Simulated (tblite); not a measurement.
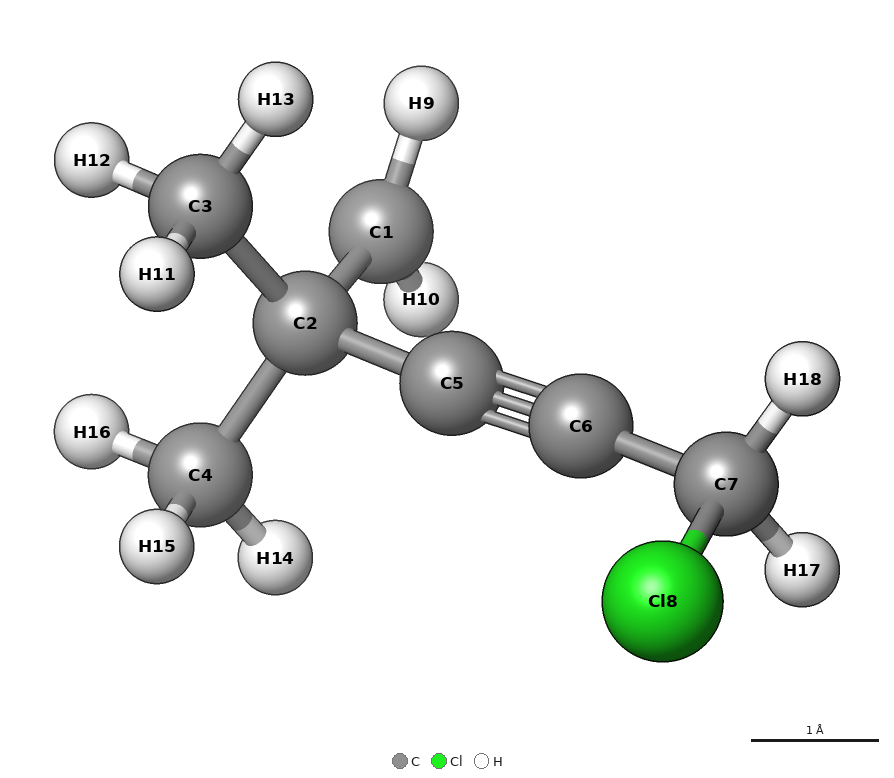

The atoms are numbered. State: neutral, doublet. Computed geometry: GFN2-xTB optimisation. A GFN2-xTB frequency run at this geometry shows a minimum.

Estimate the angles C2–C1–H9, C1–C2–C3, C1–C2–C5, C3–C2–C4, C3–C2–C5, C2–C3–H13, C2–C3–H11, C2–C3–H12, C2–C5–C6, C5–C6–C7, C6–C7–Cl8, C6–C7–H17, Cl8–C7–H17.

```tsv
angle	degrees
C2–C1–H9	120.0
C1–C2–C3	112.0
C1–C2–C5	103.4
C3–C2–C4	110.8
C3–C2–C5	109.1
C2–C3–H13	110.4
C2–C3–H11	110.3
C2–C3–H12	109.8
C2–C5–C6	174.3
C5–C6–C7	175.0
C6–C7–Cl8	110.5
C6–C7–H17	111.3
Cl8–C7–H17	106.5
```

The GFN2-xTB harmonic vibrations run behind this (18 atoms in its input) needed 0.69 s of wall time on one thread of Intel Xeon Platinum 8488C, with a peak memory of 0.18 GiB. The host was shared with other jobs.
